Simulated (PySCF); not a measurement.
# UB2PLYP/def2-TZVPPD run of SiH (SMILES [SiH])

Aim: the vertical doublet–quartet gap of SiH at UB2PLYP/def2-TZVPPD, from 2 runs. Input form: a Python script.

Program for the calculation: PySCF 2.14.0.

11 further runs of the same task are left out: 1 that didn't finish, 10 set aside as unsound or not needed. Runs told in other sessions of the task aren't counted.

## (1) The molecule

SiH: 2 atoms, total charge 0, spin state doublet. As SMILES, `[SiH]`. The coordinates come from a GFN2-xTB relaxation.

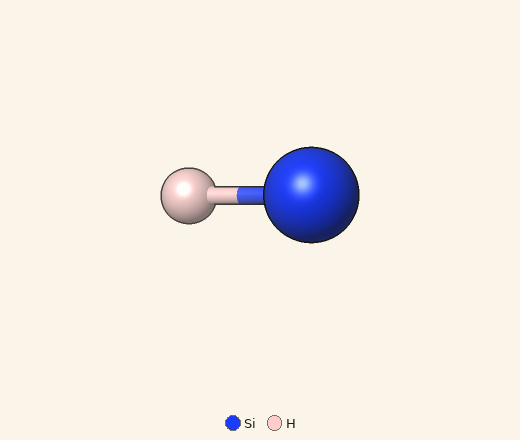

The structure, seen from a chosen angle (silicon blue, hydrogen pink).

## (2) The energy at UB2PLYP/def2-TZVPPD

File geometry.xyz:

```xyz
2
HSi
Si     0.000000     0.000000     0.000000
H      0.000000     0.000000     1.516560
```

File job.py:

```python
from pyscf import gto, dft, mp

mol = gto.M(
    atom='geometry.xyz',
    max_memory=1860,
    verbose=3,
    basis='def2-tzvppd',
    spin=1,
)

mf = dft.UKS(mol)
mf.xc = '0.53*HF + 0.47*B88, 0.73*LYP'
mf.grids.level = 5
mf.conv_tol = 1e-10
mf.kernel()
if not mf.converged:
    mf = mf.newton().run(mf.mo_coeff, mf.mo_occ)

pt = mp.MP2(mf, frozen=5).run()
energy = mf.e_tot + 0.27 * pt.e_corr
print('PT2 part  %.8f' % (0.27 * pt.e_corr))
print('Final energy', energy)
```

Command:

```
OMP_NUM_THREADS=1 python job.py
```

Standard output:

```text
WARN: HOMO -0.101990908008471 >= LUMO -0.10199090800847

converged SCF energy = -289.840771487721  <S^2> = 0.75986959  2S+1 = 2.0098454
E(UMP2) = -289.944513483464  E_corr = -0.103741995743388
E(SCS-UMP2) = -289.954217260692  E_corr = -0.113445772971017
PT2 part  -0.02801034
Final energy -289.8687818265717
```

It took 4.8 s on 1 thread of Arm Neoverse V2, shared host; peak memory 0.31 GiB.

## (3) The quartet

File input.xyz:

```xyz
2

Si     0.000000     0.000000     0.000000
H      0.000000     0.000000     1.516560
```

File calc.py:

```python
from pyscf import gto, dft, mp

mol = gto.M(
    atom='input.xyz',
    max_memory=1860,
    basis='def2-tzvppd',
    charge=0,
    verbose=3,
    spin=3,
)

mf = dft.UKS(mol, xc='0.53*HF + 0.47*B88, 0.73*LYP')
mf.grids.level = 5
mf.conv_tol = 1e-10
mf.kernel()
if not mf.converged:
    mf = mf.newton().run(mf.mo_coeff, mf.mo_occ)

pt = mp.MP2(mf, frozen=5).run()
etot = mf.e_tot + 0.27 * pt.e_corr
print('PT2 part  %.8f' % (0.27 * pt.e_corr))
print('Final energy', etot)
```

Command:

```
OMP_NUM_THREADS=1 python calc.py
```

Standard output:

```text
WARN: HOMO -0.10199090800847 >= LUMO -0.25980234181589

converged SCF energy = -289.779737092809  <S^2> = 3.752699  2S+1 = 4.0013493
E(UMP2) = -289.863075196394  E_corr = -0.0833381035851256
E(SCS-UMP2) = -289.860269091182  E_corr = -0.0805319983737876
PT2 part  -0.02250129
Final energy -289.80223838077654
```

Wall time 5.1 s (1 thread of Arm Neoverse V2, shared host); peak memory 0.31 GiB.

## (4) Results

Level: UB2PLYP/def2-TZVPPD, 5 core orbitals frozen.

| quantity | value |
| --- | --- |
| doublet: total energy | -289.86878 Eh |
| doublet: dipole moment (SCF part) | 0.14 D |
| doublet: HOMO energy (SCF part's orbitals) (highest over α and β) | -6.33 eV |
| doublet: LUMO energy (SCF part's orbitals) (lowest over α and β) | -1.93 eV |
| doublet: ⟨S²⟩ | 0.760 |
| quartet: total energy | -289.80224 Eh |
| quartet: dipole moment (SCF part) | 0.05 D |
| quartet: HOMO energy (SCF part's orbitals) (highest over α and β) | -6.74 eV |
| quartet: LUMO energy (SCF part's orbitals) (lowest over α and β) | -3.49 eV |
| quartet: ⟨S²⟩ | 3.753 |
| vertical energy of the quartet above the doublet | 1.811 eV |

**Reading.** At this shape the quartet lies 1.81 eV (42 kcal/mol) above the doublet.
